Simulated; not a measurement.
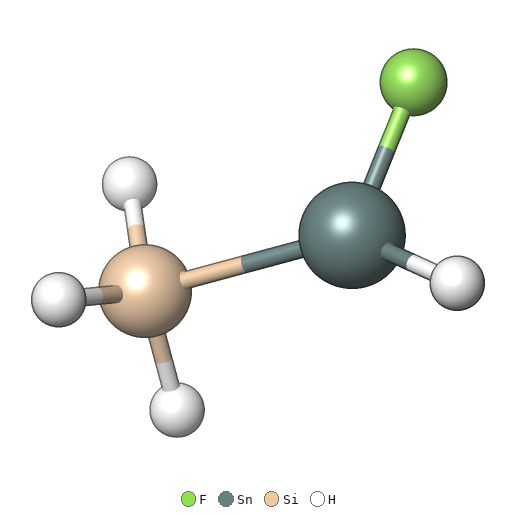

Rendered structure (ball-and-stick style). Every bond is drawn as one stick, whatever its order.

The species has charge +1 and is a spin singlet. The geometry was computed by an optimisation with PBE0-D4/def2-TZVP. No frequency run is at hand to confirm it as a minimum.

Describe the molecule.

Formula FH4SiSn(+). Coordination: 1 Sn trigonal planar; 1 Si tetrahedral.

Timing: the PBE0-D4/def2-TZVP run behind this (7 atoms in its input) took 24 s on 2 threads of Arm Neoverse V1. The host was shared, and the program was a development build.
